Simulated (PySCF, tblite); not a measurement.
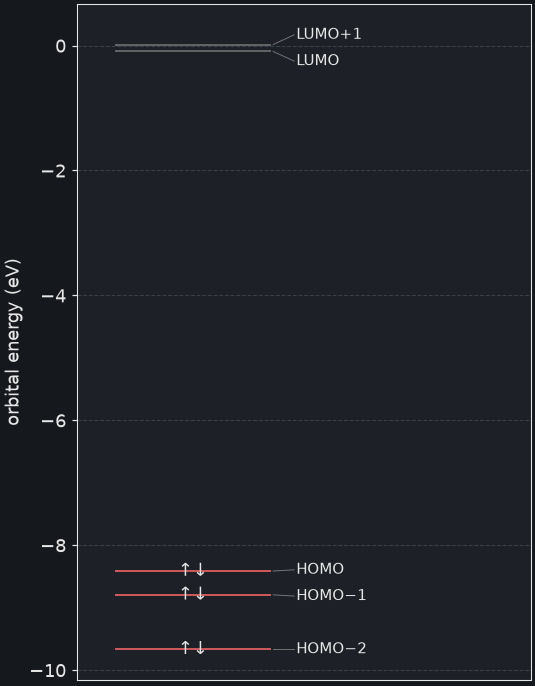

Kohn-Sham orbital energies near the frontier, CAM-B3LYP/def2-SVPD, PySCF, at a GFN2-xTB geometry (a minimum by its frequencies), isolated molecule; empty levels in grey, levels within 0.03 eV side by side.

**Which molecule has this level scheme?**
A. C₄H₉FO₂Si, SMILES F[C@@H]1CC[C@H](O[SiH3])O1
B. C₃H₇BF₂O, SMILES CO[C@H](C)B(F)F
C. C₄H₄AlClS₂, SMILES C#C[C@H]1C[S][Al]([Cl])[S]1, singlet

Option C. HOMO −8.42 eV, LUMO −0.09 eV, separation 8.32 eV.

Caveats: the tight-binding geometry is rougher than a DFT one and adds to the error; one conformer of a flexible molecule; empty levels above zero depend strongly on the basis.
